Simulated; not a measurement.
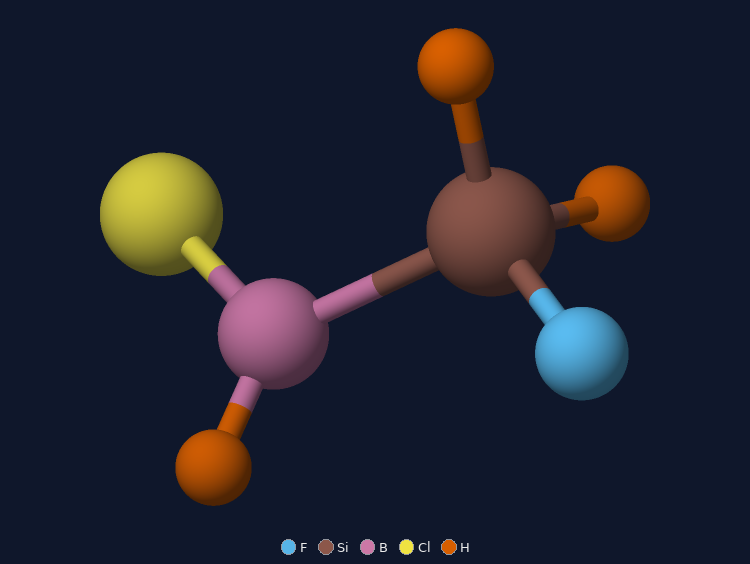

Computed geometry: PBE0-D4/def2-TZVP optimisation. No frequency run is at hand to confirm it as a minimum. Method: RKS PBE0-D4/def2-TZVPP.

What does the calculation give?

The species is BClFH₃Si.
- HOMO energy (Kohn–Sham orbital): −8.15 eV
- LUMO energy (Kohn–Sham orbital): −2.52 eV
- HOMO–LUMO gap: 5.63 eV
- dispersion correction: −11.2 kJ/mol

Time and hardware: the PBE0-D4/def2-TZVPP run behind this (7 atoms in its input) took 2.4 s (wall time) on 2 threads of Arm Neoverse V2. The host was shared, and the program was a development build.
